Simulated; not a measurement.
**C3H6InNO (SMILES [CH3][In]([CH3])[N]=C=O): density, localisation and related maps**

Input file:

```
crystal:
  periodic: [false, false, false]
  atoms:
    - {symbol: C, position_ang: [-1.486053, -0.430815, 1.379855]}
    - {symbol: In, position_ang: [0.178080, -0.220295, 0.060416]}
    - {symbol: C, position_ang: [2.034437, -1.139503, -0.433544]}
    - {symbol: N, position_ang: [-0.076401, 1.435162, -1.160451]}
    - {symbol: C, position_ang: [-0.838465, 2.329949, -1.395347]}
    - {symbol: O, position_ang: [-1.550770, 3.223937, -1.663488]}
    - {symbol: H, position_ang: [-1.378800, -1.288777, 2.042166]}
    - {symbol: H, position_ang: [-2.394334, -0.542683, 0.785652]}
    - {symbol: H, position_ang: [-1.579274, 0.478399, 1.975781]}
    - {symbol: H, position_ang: [2.153902, -2.111763, 0.042211]}
    - {symbol: H, position_ang: [2.846617, -0.483015, -0.116202]}
    - {symbol: H, position_ang: [2.091061, -1.250577, -1.517050]}
basis:
  gaussian: {orbitals: def2-TZVPP}
hamiltonian: {xc: pbe0, dispersion: d4}
output: {orbitals: {seedname: orbitals}}
```

Launched as:

```sh
dft run in.yaml --threads 4 --pin off --events-out ev --progress --plain --max-ram 10444MiB
```

Geometry: PBE0-D4/def2-TZVP; core potentials replace the inner electrons of In.

The calculation used an electronic-structure code, RKS PBE0-D4/def2-TZVPP.

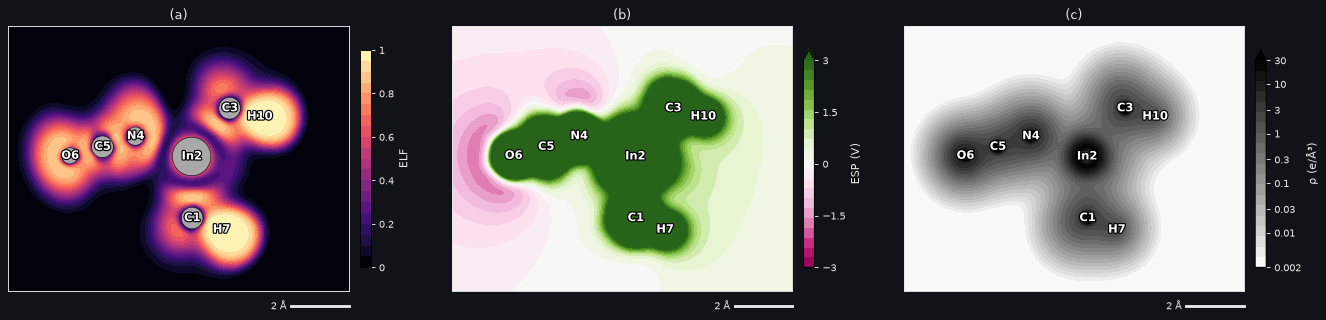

Figure 1. (a) ELF; (b) molecular electrostatic potential; (c) electron density on the plane of atoms C1, In2 and C3. Grey discs cover the atomic cores in the ELF map.

Question: Describe what can be read from this map.

Answer:
- The plane passes through C, In, N, O and H nuclei.
- C–O (1.17 Å): the density is about 3.6 e/Å³ at the midpoint; the ELF peaks at about 0.85 between the atoms (a short, multiple covalent bond).
- C–N (1.20 Å): ρ is about 3.2 e/Å³ halfway; the ELF peaks at about 0.85 between the atoms; a short, multiple covalent bond.
- In–N (2.07 Å): the density is about 0.65 e/Å³ at the midpoint; the ELF peaks at about 0.85 in the valence shell of N, 0.6 Å from its nucleus, and drops to about 0.15 between the two atoms.
- C–In (2.13 Å): ρ is about 0.71 e/Å³ halfway; the ELF peaks at about 0.90 in the valence shell of C, 0.7 Å from its nucleus, and drops to about 0.20 between the two atoms.
- C–H (1.09 Å): the density is about 2 e/Å³ at the midpoint; the ELF climbs to about 1 towards the hydrogen, as it does in any bond to H (an ordinary covalent bond to hydrogen).
- The ELF also peaks beside O6 and N4, away from the bonds: lone-pair regions.
- In this plane, outside the dense part of the molecule, the potential is most negative (−1.8 V) near O6.

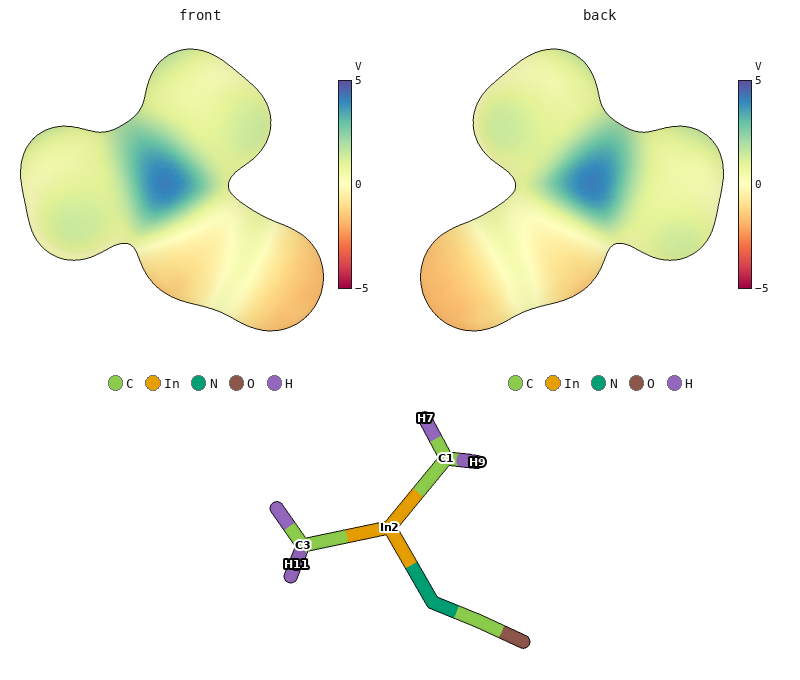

Figure 2. The molecular electrostatic potential painted on the density surface at 0.004 e/bohr³, seen from the front and from behind; the colour scale runs from red (negative) to blue (positive). The bare structure is drawn below in the same view.

Question: Which sites attract a positive test charge, and which a negative one?

Answer: A positive charge is drawn to the negative regions and a negative charge to the positive ones. The most negative region (about −1.7 V, or −39 kcal/mol for a unit charge) lies over O6, the most positive (about +4.1 V, or +95 kcal/mol for a unit charge) over In2. O6 is a likely acceptor of a hydrogen bond.

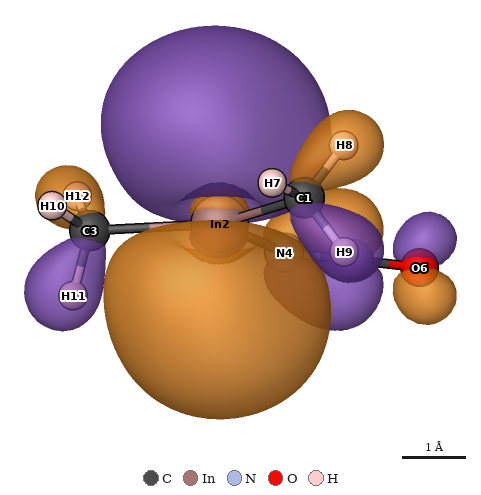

Figure 3. The LUMO at ±0.06 Å⁻³ᐟ² (orange and purple are the two phases), seen from one side.

Question: Describe this orbital and give its energy.

Answer: It lies mainly on In2 (about 75 %). Its energy is −1.34 eV.

Timing: the PBE0-D4/def2-TZVPP single point behind this (12 atoms in its input) needed 4.1 s of wall time on 4 threads of Arm Neoverse V2. The host was shared, and the program was a development build.
